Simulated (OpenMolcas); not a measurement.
# Run report: CH₅Ge (charge +1), single-point calculation

CH₅Ge, charge +1, computed with MP2/def2-TZVP, RHF (OpenMolcas 26.06).

The geometry is that of the parent species in another charge or spin state. The geometry comes from this level: PBE0-D4/def2-TZVP.

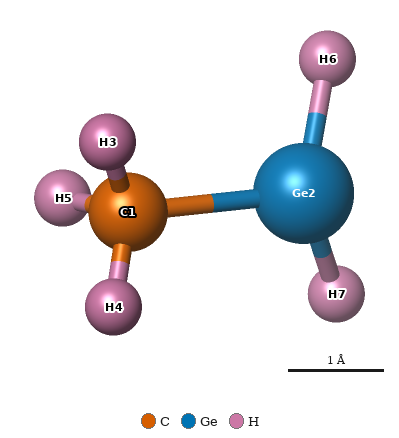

The structure (ball-and-stick view, seen at a tilt; atoms are numbered from 1 in the order of the input). Sticks mark near contacts.

## Input
```
&GATEWAY
BasLib
$CurrDir
Coord
coord.xyz
Basis
def2-TZVP
Group
NoSym
&SEWARD
&SCF
Charge
1
Thresholds
1e-10 1e-07 1e-07 1e-05
PrOrbitals
0
&MBPT2
Frozen
10
```

## File coord.xyz
```
7

C     -0.247600    -0.809300    -0.206400
Ge     0.396000     0.824800     0.663000
H     -1.153200    -1.166400     0.283800
H      0.513100    -1.588100    -0.157000
H     -0.473200    -0.603400    -1.255600
H     -0.673100     1.940800     0.621200
H      1.699200     1.333700     0.005300
```

Hardware: 1 thread of Arm Neoverse V1, 24 GiB of memory available, shared host.

Command:
```bash
export MOLCAS_MEM=1860
pymolcas calc.inp > calc.log
```

## What the program printed
```
--- Start Module: gateway ---

                                              &GATEWAY

                       available to each process: 1.9 GB of memory, 1 thread

 Basis Set     1 Label: C.DEF2-TZVP
 Basis set is read from library:.
 basistype.tbl is not found

 Basis Set     2 Label: GE.DEF2-TZVP
 Basis set is read from library:.
 basistype.tbl is not found

 Basis Set     3 Label: H.DEF2-TZVP
 Basis set is read from library:.
 basistype.tbl is not found

++    Symmetry information:
      ---------------------

                    Character Table for C1

                             E
                    a        1  x, y, xy, Rz, z, xz, Ry, yz, Rx, I
--

++    Basis set information:
      ----------------------

      Basis set label: C.DEF2-TZVP.........

      Electronic valence basis set:
      ------------------
      Associated Effective Charge   6.000000 au
      Associated Actual Charge      6.000000 au
      Nuclear Model: Point charge

      Shell  nPrim  nBasis  Cartesian Spherical Contaminant
         s      11       5        X
         p       6       3        X
         d       2       2                 X
         f       1       1                 X

      Basis set label: GE.DEF2-TZVP.........

      Electronic valence basis set:
      ------------------
      Associated Effective Charge  32.000000 au
      Associated Actual Charge     32.000000 au
      Nuclear Model: Point charge

      Shell  nPrim  nBasis  Cartesian Spherical Contaminant
         s      17       6        X
         p      12       5        X
         d       8       4                 X
         f       1       1                 X

      Basis set label: H.DEF2-TZVP.........

      Electronic valence basis set:
      ------------------
      Associated Effective Charge   1.000000 au
      Associated Actual Charge      1.000000 au
      Nuclear Model: Point charge

      Shell  nPrim  nBasis  Cartesian Spherical Contaminant
         s       5       3        X
         p       1       1        X
--

++    Molecular structure info:
      -------------------------

                    ************************************************
                    **** Cartesian Coordinates / bohr, angstrom ****
                    ************************************************

     Center  Label                x              y              z                     x              y              z
        1      C1              -0.467896      -1.529355      -0.390039             -0.247600      -0.809300      -0.206400
        2      GE2              0.748332       1.558646       1.252888              0.396000       0.824800       0.663000
        3      H3              -2.179232      -2.204177       0.536304             -1.153200      -1.166400       0.283800
        4      H4               0.969618      -3.001074      -0.296687              0.513100      -1.588100      -0.157000
        5      H5              -0.894218      -1.140261      -2.372740             -0.473200      -0.603400      -1.255600
        6      H6              -1.271975       3.667580       1.173898             -0.673100       1.940800       0.621200
        7      H7               3.211023       2.520328       0.010016              1.699200       1.333700       0.005300

                    ***************************************
                    *    InterNuclear Distances / bohr    *
                    ***************************************

               1 C1            2 GE2           3 H3            4 H4            5 H5            6 H6
    1 C1       0.000000
    2 GE2      3.703265        0.000000
    3 H3       2.059652        4.821095        0.000000
    4 H4       2.059398        4.820913        3.353234        0.000000
    5 H5       2.065005        4.809080        3.353463        3.353582        0.000000
    6 H6       5.486400        2.921555        5.975548        7.187372        5.986374        0.000000
    7 H7       5.485838        2.921372        7.186986        5.966895        5.994200        4.771590

               7 H7
    7 H7       0.000000

                    *******************************************
                    *    InterNuclear Distances / angstrom    *
                    *******************************************

               1 C1            2 GE2           3 H3            4 H4            5 H5            6 H6
    1 C1       0.000000
    2 GE2      1.959684        0.000000
    3 H3       1.089921        2.551214        0.000000
    4 H4       1.089786        2.551117        1.774455        0.000000
    5 H5       1.092754        2.544856        1.774576        1.774639        0.000000
    6 H6       2.903278        1.546020        3.162124        3.803393        3.167853        0.000000
    7 H7       2.902981        1.545923        3.803189        3.157545        3.171994        2.525017

               7 H7
    7 H7       0.000000

                    **************************************
                    *    Valence Bond Angles / degree    *
                    **************************************
                          Atom centers                 Phi
                      3 H3       1 C1       4 H4       108.99
                      3 H3       1 C1       5 H5       108.79
                      4 H4       1 C1       5 H5       108.80
                      6 H6       2 GE2      7 H7       109.50
--

            Nuclear Potential Energy            106.65304436 au

--- Stop Module: gateway /rc=_RC_ALL_IS_WELL_ ---

--- Start Module: seward ---

                                              &SEWARD

                       available to each process: 1.9 GB of memory, 1 thread

               SEWARD will generate:
                  Multipole Moment integrals up to order  2
                  Kinetic Energy integrals
                  Nuclear Attraction integrals (point charge)
                  One-Electron Hamiltonian integrals
                  Velocity integrals
                  Orbital angular momentum around (  0.5446   1.0632   0.9562 )
                  Velocity quadrupole around (  0.5446   1.0632   0.9562 )
                  Two-Electron Repulsion integrals

                   Integrals are discarded if absolute value <: 1.00E-14
                   Integral cutoff threshold is set to       <: 1.00E-16

            Nuclear Potential Energy            106.65304436 au

      Basis set specifications :
      Symmetry species         a
      Basis functions          109

--- Stop Module: seward /rc=_RC_ALL_IS_WELL_ ---
--- Module seward spent 4 seconds ---

--- Start Module: scf ---

                                                &SCF

                       available to each process: 1.9 GB of memory, 1 thread

++    Input section:
      --------------

      Header of the integral files:

      Cartesian coordinates in angstrom:
      -----------------------------------------------------
      No.  Label        X            Y            Z
      -----------------------------------------------------
       1   C1        -0.24760000  -0.80930000  -0.20640000
       2   GE2        0.39600000   0.82480000   0.66300000
       3   H3        -1.15320000  -1.16640000   0.28380000
       4   H4         0.51310000  -1.58810000  -0.15700000
       5   H5        -0.47320000  -0.60340000  -1.25560000
       6   H6        -0.67310000   1.94080000   0.62120000
       7   H7         1.69920000   1.33370000   0.00530000
      -----------------------------------------------------
      Nuclear repulsion energy =  106.65304436
--

++    Orbital specifications:
      -----------------------

      Symmetry species               1
                                     a
      Frozen orbitals                0
      Aufbau                        21
      Start temperature = 0.500
      End temperature   = 0.010
      Temperature Factor= 0.460
      Deleted orbitals               0
      Total number of orbitals     109
      Number of basis functions    109
--

      Molecular charge                           1.000

++    Optimization specifications:
      ----------------------------

      SCF Algorithm: Conventional
      Minimized density differences are used
      Number of density matrices in core                 5
      Maximum number of NDDO SCF iterations            400
      Maximum number of HF SCF iterations              400
      Threshold for SCF energy change             1.00E-10
      Threshold for density matrix                1.00E-07
      Threshold for Fock matrix                   1.00E-07
      Threshold for linear dependence             1.00E-09
      Threshold at which DIIS is turned on        1.50E-01
      Maximum depth in the DIIS procedure                5
      Maximum depth in the BFGS Hessian update          30
      Threshold at which QNR/C2DIIS is turned on  7.50E-02
      Threshold for Norm(delta) (QNR/C2DIIS)      1.00E-05
      All orbitals punched on: SCFORB
--

      Input vectors read from INPORB
      Orbital file label: *Guess orbitals

++ Convergence information
                                   SCF        iterations: Energy and convergence statistics

Iter     Tot. SCF        One-elec.       Two-elec.     Energy      Max Dij or  Max Fij      DNorm      TNorm      AccCon     Time
         Energy          Energy          Energy        Change      Delta Norm                                                in Sec.

 The total and one-electron energies are shifted by a value of      2000. a.u.

   1  -109.990378543 -1116.003062266   899.359639363   0.00E+00    1.60E-01*   3.10E+00*    9.33E+00   3.22E+02   None         0.
   2  -111.980738896 -1169.487995015   950.854211759  -1.99E+00*   2.28E-01*   5.39E-01*    2.86E+01   3.29E+02   EDIIS        0.
   3  -113.199083608 -1125.117542330   905.265414361  -1.22E+00*   3.62E-01*   4.99E-01*    4.34E+00   3.24E+02   EDIIS        0.
   4  -115.214193747 -1157.854030720   935.986792612  -2.02E+00*   2.50E-01*   4.55E-01*    3.62E+00   3.28E+02   EDIIS        0.
   5  -115.658210510 -1144.601896727   922.290641856  -4.44E-01*   2.08E-01*   2.62E-01*    1.39E+00   3.26E+02   EDIIS        0.
   6  -115.790231865 -1153.596555655   931.153279430  -1.32E-01*   9.90E-02*   2.05E-01*    6.02E-01   3.27E+02   EDIIS        0.
   7  -115.825589382 -1147.656148951   925.177515209  -3.54E-02*   2.91E-02*   4.29E-02*    2.26E-01   3.26E+02   EDIIS        0.
   8  -115.837140839 -1151.612135641   929.121950442  -1.16E-02*   1.98E-02*   2.60E-02*    8.12E-02   3.27E+02   EDIIS        0.
   9  -115.839258679 -1149.176149868   926.683846829  -2.12E-03*   4.73E-03*   1.41E-02*    2.89E-02   3.26E+02   EDIIS        0.

       Fermi aufbau procedure completed!
      nOcc=   21

  10  -115.840343177 -1150.562442129   928.069054591  -1.08E-03*   1.58E-03*   4.01E-03*    5.85E-03   3.27E+02   c2DIIS       0.
  11  -115.840499208 -1150.168512578   927.674969010  -1.56E-04*   9.11E-04*   2.99E-04*    8.69E-04   3.27E+02   QNRc2DIIS    0.
  12  -115.840500591 -1150.178752480   927.685207528  -1.38E-06*   4.84E-04*   1.11E-04*    2.72E-04   3.27E+02   QNRc2DIIS    0.
  13  -115.840500981 -1150.177073067   927.683527726  -3.90E-07*   2.18E-04*   3.16E-05*    5.36E-05   3.27E+02   QNRc2DIIS    0.
  14  -115.840501018 -1150.176379567   927.682834188  -3.75E-08*   5.11E-05*   9.30E-06*    5.30E-05   3.27E+02   QNRc2DIIS    0.
  15  -115.840501020 -1150.176867159   927.683321779  -1.36E-09*   6.07E-06    5.68E-06*    3.32E-04   3.27E+02   QNRc2DIIS    0.
  16  -115.840501020 -1150.176534647   927.682989267  -1.33E-10*   5.33E-06    8.13E-07*    2.70E-03   3.27E+02   QNRc2DIIS    0.
  17  -115.840501020 -1150.176638196   927.683092816  -2.82E-11    2.36E-06    1.41E-06*    4.71E-02   3.27E+02   QNRc2DIIS    0.
  18  -115.840501020 -1150.176551490   927.683006110  -5.46E-12    2.04E-07    2.80E-08     1.19E-02   3.27E+02   QNRc2DIIS    0.

       Convergence after  18 Iterations
--

 *****************************************************************************************************************************
 *                                             SCF/KS-DFT Program, Final results                                             *
 *                                                       Final Results                                                       *
 *****************************************************************************************************************************

::    Total SCF energy                              -2115.8405010198
      One-electron energy                           -3150.1765514898
      Two-electron energy                             927.6830061096
      Nuclear repulsion energy                        106.6530443604
      Kinetic energy (interpolated)                  2115.6606742458
      Virial theorem                                    1.0000849979
      Total spin, S(S+1)                                0.0000000000
      Total spin, S                                     0.0000000000
      Max non-diagonal density matrix element           0.0000001581
      Max non-diagonal Fock matrix element              0.0000000193

      No orbitals printed

++    Molecular charges:
      ------------------

      Mulliken charges per centre
      ---------------------------

                C1      GE2     H3      H4      H5      H6      H7
      Total    6.4512 31.4541  0.8054  0.8054  0.7907  0.8466  0.8466

      N-E     -0.4512  0.5459  0.1946  0.1946  0.2093  0.1534  0.1534

      Total electronic charge=   42.000000

      Total            charge=    1.000000
--

++    Molecular properties:
      ---------------------

      Charge (e):
                      =    1.0000
      Dipole Moment (debye):
      Origin of the operator (angstrom)=    0.2882    0.5626    0.5060
                   X=  6.3134E-02               Y= -4.7481E-01               Z=  7.1303E-01           Total=  8.5897E-01
      Center of Charge (angstrom)
                     X=    0.30133246               Y=    0.46375041               Z=    0.65445669
      Quadrupole Moment (debye*angstrom):
      Origin of the operator (angstrom)=    0.2882    0.5626    0.5060
                  XX= -2.1318E+01              XY=  9.5772E-01              XZ=  1.3047E+00              YY= -1.9403E+01
                  YZ=  1.2256E+00              ZZ= -1.8089E+01
      In traceless form (debye*angstrom)
                  XX= -2.5717E+00              XY=  1.4366E+00              XZ=  1.9570E+00              YY=  3.0043E-01
                  YZ=  1.8383E+00              ZZ=  2.2713E+00
--

--- Stop Module: scf /rc=_RC_ALL_IS_WELL_ ---
--- Module scf spent 9 seconds ---

--- Start Module: mbpt2 ---

                                               &MBPT2

                       available to each process: 1.9 GB of memory, 1 thread

WARNING!
Default frozen orbitals as non valence orbitals is overwritten by user input.
Default values:  15

      Cartesian coordinates in angstrom:
      -----------------------------------------------------
      No.  Label        X            Y            Z
      -----------------------------------------------------
       1   C1        -0.24760000  -0.80930000  -0.20640000
       2   GE2        0.39600000   0.82480000   0.66300000
       3   H3        -1.15320000  -1.16640000   0.28380000
       4   H4         0.51310000  -1.58810000  -0.15700000
       5   H5        -0.47320000  -0.60340000  -1.25560000
       6   H6        -0.67310000   1.94080000   0.62120000
       7   H7         1.69920000   1.33370000   0.00530000
      -----------------------------------------------------
      Nuclear repulsion energy =  106.65304436

      Contents of RUNFILE file:
      -------------------------

      Symmetry species                           1
                                                 a
      Number of basis functions                109
      Frozen occupied orbitals                  10
      Active occupied orbitals                  11
      Active external orbitals                  88
      Deleted external orbitals                  0

      Reference numbers of frozen occupied orbitals according to the original input sequence
      symmetry species 1                        1  2  3  4  5  6  7  8  9 10

      Energies of the active occupied orbitals

      symmetry species 1                    -1.929148     -1.925659     -1.925260     -1.914623     -1.913690
                                            -1.163578     -0.926674     -0.779895     -0.773271     -0.700820
                                            -0.671495

      Energies of the active external orbitals

      symmetry species 1                    -0.254355     -0.061943     -0.033340     -0.032043      0.015084
                                             0.041428      0.043680      0.082180      0.107441      0.111120
                                             0.119525      0.153347      0.187814      0.196279      0.221895
                                             0.241406      0.336049      0.337739      0.364288      0.389059
                                             0.444398      0.451520      0.492445      0.493846      0.601740
                                             0.693610      0.693811      0.820225      0.848182      0.850158
                                             0.894757      0.911392      0.928044      0.944130      0.956749
                                             1.053558      1.126164      1.127740      1.155557      1.255516
                                             1.311719      1.340169      1.544442      1.595665      1.638008
                                             1.642187      1.799146      1.813946      1.876688      1.900034
                                             1.920262      2.018850      2.024916      2.108009      2.286890
                                             2.319628      2.342638      2.427643      2.429890      2.464839
                                             2.475907      2.600708      2.651841      2.661021      2.681918
                                             2.737272      2.796290      2.857494      2.912011      2.945900
                                             3.058003      3.208870      3.208918      3.404394      3.412800
                                             3.452605      3.454746      3.650067      3.696948      3.710428
                                             4.093860      4.373584      4.389443      4.546164      4.559799
                                             4.951117      6.159575     23.003649

      ********************************************************************************************************
      *                                               Results                                                *
      ********************************************************************************************************

 Conventional algorithm used...

       SCF energy                           =    -2115.8405010198 a.u.
       Second-order correlation energy      =       -0.3992558225 a.u.

       Total energy                         =    -2116.2397568423 a.u.
       Reference weight ( Cref**2 )         =        0.89365

::    Total MBPT2 energy                            -2116.2397568423

       Zeroth-order energy (E0)             =    -1188.1574949102 a.u.

       Shanks-type energy S1(E)             =    -2116.2399287478 a.u.

       Data processing and timing information:

       Section                                              time(sec)
                                                          CPU  Elapsed

      Input data processing                              0.03      0.04
      Transformation of integrals                        0.46      0.52
      MBPT2 calculations (BJAI)                          0.00      0.01
      Total MBPT2 calculations                           0.49      0.57

--- Stop Module: mbpt2 /rc=_RC_ALL_IS_WELL_ ---

.##################.
.# Happy landing! #.
.##################.

    Timing: Wall=14.82 User=11.94 System=2.87
```

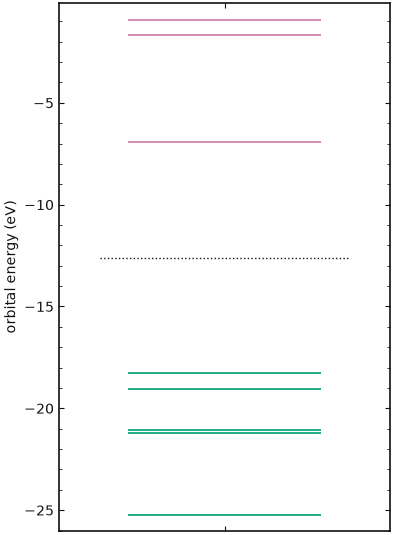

Orbital energies near the frontier (SCF reference); the dotted line parts filled from empty levels, and levels within 0.02 eV of each other stand side by side. Highest filled −18.27 eV, lowest empty −6.92 eV, 11.35 eV apart.

## Results in brief

```tsv
quantity	value
outcome	converged
total energy	−2116.239757 hartree
SCF energy	−2115.840501 hartree
MP2 energy	−2116.239757 hartree
correlation energy	−0.399256 hartree
basis functions	109
HOMO of the SCF reference	−18.27 eV
LUMO of the SCF reference	−6.92 eV
wall time	15 s
peak memory	0.64 GiB
```
